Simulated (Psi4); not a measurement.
# A workflow on BF (SMILES [B]F), part 2 of 2

Psi4 1.11.

## (3) Vibrational wavenumbers at HF-3c/MINIX (density fitting) (run 2)

Contents of calc.dat:

```
memory 1.6 GB

molecule system {
  0 1
  B
  F 1 1.277034
}

set globals {
  t 298.15
  rotational_symmetry_number 1
}

frequency("hf-3c")
print_variables()
```

Started as:

```
$ psi4 -i calc.dat -o calc.out -n 1
```

calc.out, cut to the lines that bear on the results:

```text
[...]
  Running in c2v symmetry.
[...]
  Nuclear repulsion =   18.647095128359933
[...]
  Multiplicity = 1
[...]
  Nalpha       = 7
  Nbeta        = 7
[...]
    Number of basis functions: 10
[...]
   @DF-RHF iter   1:  -123.30635408030101   -7.85811e-01   1.64589e-02 ADIIS/DIIS
[...]
  -Total Gradient:
     Atom            X                  Y                   Z
    ------   -----------------  -----------------  -----------------
       1       -0.000000000000     0.000000000000     0.000126515926
       2        0.000000000000     0.000000000000    -0.000126515927
[...]
   @DF-RHF iter   8:  -123.31625892489072   -3.55271e-12   6.26599e-09 DIIS
[...]
    Orbital Energies [Eh]
    ---------------------
    Doubly Occupied:
       1A1   -26.073815     2A1    -7.558805     3A1    -1.650132
       4A1    -0.771869     1B2    -0.677508     1B1    -0.677508
       5A1    -0.358951
[...]
  @DF-RHF Final Energy:  -123.31625892489072
   => Energetics <=
    Nuclear Repulsion Energy =             18.6470951283599327
    One-Electron Energy =                -208.3327225787565169
    Two-Electron Energy =                  66.3977720730176486
    Total Energy =                       -123.3162589248907182
[...]
 Multipole Moments:
 ------------------------------------------------------------------------------------
     Multipole            Electronic (a.u.)      Nuclear  (a.u.)        Total (a.u.)
 ------------------------------------------------------------------------------------
 L = 1.  Multiply by 2.5417464519 to convert [e a0] to [Debye]
 Dipole X            :          0.0000000            0.0000000            0.0000000
 Dipole Y            :          0.0000000            0.0000000            0.0000000
 Dipole Z            :         -0.0736948            0.3290605            0.2553657
 Magnitude           :                                                    0.2553657
[...]
  ==> Harmonic Vibrational Analysis <==
[...]
  Freq [cm^-1]                1440.7137
[...]
  IR activ [km/mol]            113.6513
[...]
  Total E_0, Enthalpy at 0 [K]                                                         -123.31297674 [Eh]
[...]
  Total H, Enthalpy at  298.15 [K]                                                     -123.30966581 [Eh]
[...]
  Total G, Gibbs energy at  298.15 [K]                                                 -123.33244769 [Eh]
[...]
```

It took 5.4 s on 1 thread of Intel Xeon Platinum 8259CL at 2.50GHz (Skylake/Cascade Lake), shared host; peak memory 0.22 GiB.

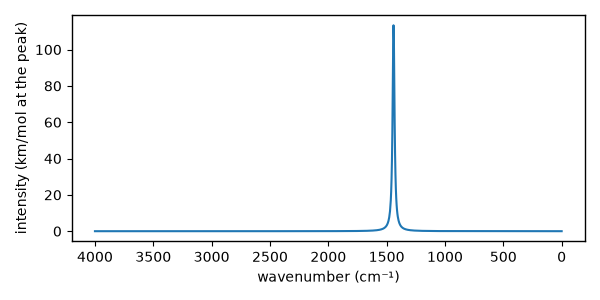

Harmonic infrared spectrum, unscaled, lines broadened by 10 cm⁻¹.

## (4) The energy at CCSD(T)/cc-pVDZ (run 3)

Contents of bf.inp:

```
memory 1600 mb

molecule system {
  B     -0.09257012    -0.16269597     0.05369279
  F     -0.13781395    -0.02217594     2.46241708
  units bohr
  symmetry c1
}

set basis cc-pVDZ
set scf_type pk
set freeze_core true

result = energy('ccsd(t)')
```

Started as:

```
$ psi4 -i bf.inp -o bf.out -n 1
```

bf.out, cut to the lines that bear on the results:

```text
[...]
  Running in c1 symmetry.
[...]
  Nuclear repulsion =   18.647100716987172
[...]
  Multiplicity = 1
[...]
  Nalpha       = 7
  Nbeta        = 7
[...]
    Number of basis functions: 28
[...]
   @RHF iter   1:  -124.09014930027837   -7.20275e-01   7.72136e-03 DIIS/ADIIS
[...]
   @RHF iter   9:  -124.10752205285334   -2.88480e-12   6.67152e-09 DIIS
[...]
    Orbital Energies [Eh]
    ---------------------
    Doubly Occupied:
       1A    -26.377123     2A     -7.722094     3A     -1.695915
       4A     -0.847425     5A     -0.736479     6A     -0.736479
       7A     -0.404012
[...]
  @RHF Final Energy:  -124.10752205285334
   => Energetics <=
    Nuclear Repulsion Energy =             18.6471007169871719
    One-Electron Energy =                -208.4701934374106713
    Two-Electron Energy =                  65.7155706675701481
    Total Energy =                       -124.1075220528533407
[...]
 Multipole Moments:
 ------------------------------------------------------------------------------------
     Multipole            Electronic (a.u.)      Nuclear  (a.u.)        Total (a.u.)
 ------------------------------------------------------------------------------------
 L = 1.  Multiply by 2.5417464519 to convert [e a0] to [Debye]
 Dipole X            :         -0.0000000           -0.0000000           -0.0000000
 Dipole Y            :         -0.0000000            0.0000000           -0.0000000
 Dipole Z            :         -0.0133958            0.3290604            0.3156646
 Magnitude           :                                                    0.3156646
[...]
      * MP2 total energy                      = -124.357712370436218
[...]
      * CCSD total energy                     = -124.373805934566562
[...]
      * CCSD(T) total energy                  = -124.379807409492898
[...]
```

Wall time 3.6 s (1 thread of Intel Xeon Platinum 8259CL at 2.50GHz (Skylake/Cascade Lake), shared host); peak memory 0.21 GiB.

## (5) Results

The summary covers parts 1 to 2.

| quantity | value |
| --- | --- |
| run 1, HF-3c/MINIX: total energy at the end | -123.31626 Eh |
| run 1, HF-3c/MINIX: dipole moment | 0.65 D |
| run 1, HF-3c/MINIX: HOMO energy | -9.77 eV |
| run 1, HF-3c/MINIX: LUMO energy | 5.33 eV |
| run 1, HF-3c/MINIX: HOMO–LUMO gap | 15.10 eV |
| run 1, HF-3c/MINIX: bond length | 1.277 Å |
| run 2, HF-3c/MINIX: harmonic wavenumber | 1441 cm⁻¹ |
| run 2, HF-3c/MINIX: zero-point energy | 8.6 kJ/mol |
| run 2, HF-3c/MINIX: ideal-gas entropy at 298.15 K (symmetry number 1 as used) | 47.9 cal/(mol K) |
| run 3, CCSD(T)/cc-pVDZ: total energy | -124.37981 Eh |
| run 3, CCSD(T)/cc-pVDZ: HOMO energy (Hartree–Fock orbitals) | -10.99 eV |
| run 3, CCSD(T)/cc-pVDZ: LUMO energy (Hartree–Fock orbitals) | 2.79 eV |
| run 3, CCSD(T)/cc-pVDZ: HOMO–LUMO gap (Hartree–Fock orbitals) | 13.79 eV |
| run 3, CCSD(T)/cc-pVDZ: correlation energy (2 core orbitals frozen) | -272.3 mEh |
| run 3, CCSD(T)/cc-pVDZ: (T) correction | -6.00 mEh |
| run 3, CCSD(T)/cc-pVDZ: T1 diagnostic | 0.017 |

The optimisation (run 1, HF-3c/MINIX) took 5 steps and changed the energy by -0.095 eV. The one mode (run 2, HF-3c/MINIX) is real, so the shape is a minimum at this level. The triples (run 3, CCSD(T)/cc-pVDZ) make up 2.2 % of the correlation energy.
